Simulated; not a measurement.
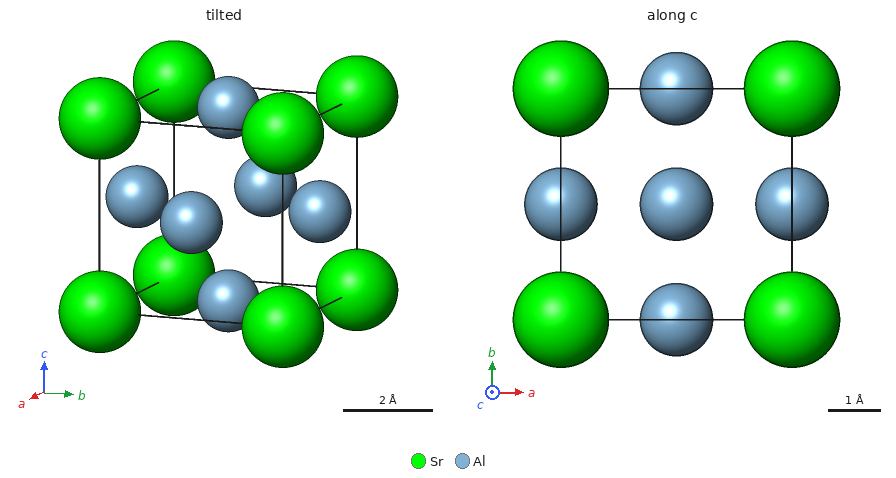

Crystal structure, spheres-only style, seen slightly off an axis and along the c axis. The box is the conventional unit cell; atoms on or close to its faces, edges and corners are drawn wherever they repeat.

SrAl₃, Cu₃Au (L1₂) type, space group Pm-3m (No. 221), a = 4.474 Å, b = 4.474 Å, c = 4.474 Å, α = 90.00°, β = 90.00°, γ = 90.00°. Its origin is a structure type filled with these elements by a generator (whether the compound takes this form wasn't checked). Earlier steps of the study, as a rule a relaxation of our own, may have changed the cell and positions, so they can lie some per cent off the listed ones. The program was used for an electronic-structure calculation on it.

This one geometry was computed with an electronic-structure code (DFT, plane waves, PAW) at five levels of theory: r2SCAN, PBEsol, PBE, PBE with spin-orbit coupling and LDA.

Q: Which level gives the highest pressure at this volume, and what does that say about its equilibrium volume?

A: Highest: r2SCAN (-0.4 GPa), PBE (0.0 GPa) and PBE with spin-orbit coupling (0.0 GPa), which points to the largest equilibrium volume. Lowest, with the smallest volume: LDA (-3.1 GPa). Levels within 0.5 GPa of each other can't be told apart.

Q: How does the band gap change with the level of theory?

A: All levels give a metal.

Q: Collect the results in a table.

A:
| level | cutoff (eV) | k-mesh of the run's cell | gap (eV) | pressure (GPa) |
| --- | --- | --- | --- | --- |
| r2SCAN | 500 | 8×8×8 | metal | -0.4 |
| PBEsol | 420 | 8×8×8 | metal | -1.8 |
| PBE | 420 | 8×8×8 | metal | 0.0 |
| PBE with spin-orbit coupling | 420 | 8×8×8 | metal | 0.0 |
| LDA | 420 | 8×8×8 | metal | -3.1 |

Gaps are taken on the k-mesh, the band path or extra points of each run.

Wall-clock times with 4 atoms in the input: LDA single point, 3 s; PBEsol single point, 3 s; r2SCAN single point, 9.7 s; PBE single point with spin-orbit coupling, 21 s; PBE single point, 23 s. They ran on 2 threads of Arm Neoverse N1. Launch command: `dft run input.yaml --threads 2 --pin off --max-ram 2662MiB --backend cpu --events-out ev --progress --plain --runs-dir out`. The times give a sense of scale, and aren't a controlled comparison. The hosts were shared, and the program was a development build.
